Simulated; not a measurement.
# Bands of As along high-symmetry lines

A single layer of As with a hexagonal cell, 1.4 Å from its lowest to its highest nuclei; a = 3.580 Å in the plane. The bands below were taken from a PBE calculation by the program (a plane-wave cutoff of 420 eV and 6 × 6 × 1 k-points). Dots are the computed points. Zero is the top of the valence band.

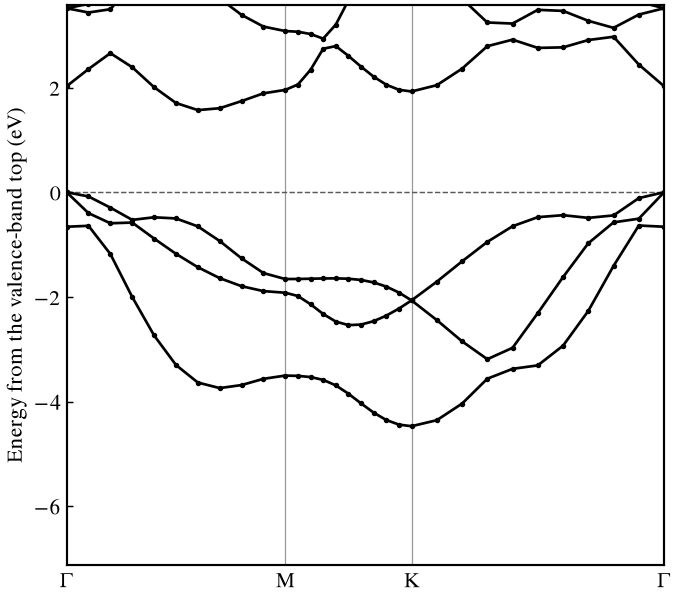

Along this path the valence-band top lies at Γ and the conduction-band bottom between M and Γ (about 40 % of the way from M). That makes an indirect gap of 1.57 eV. Vertical transitions start at 2.02 eV, at Γ. The uppermost set of filled bands, three in number, spans 4.5 eV on these lines. PBE as a rule gives too small a gap, so the measured one is probably larger. Spin–orbit coupling isn't included.

The run (SCF and bands, PBE, As, 2 atoms, k-mesh 6×6×1, cutoff 420 eV) took 1.7 s on 4 threads of Arm Neoverse V1, shared host.
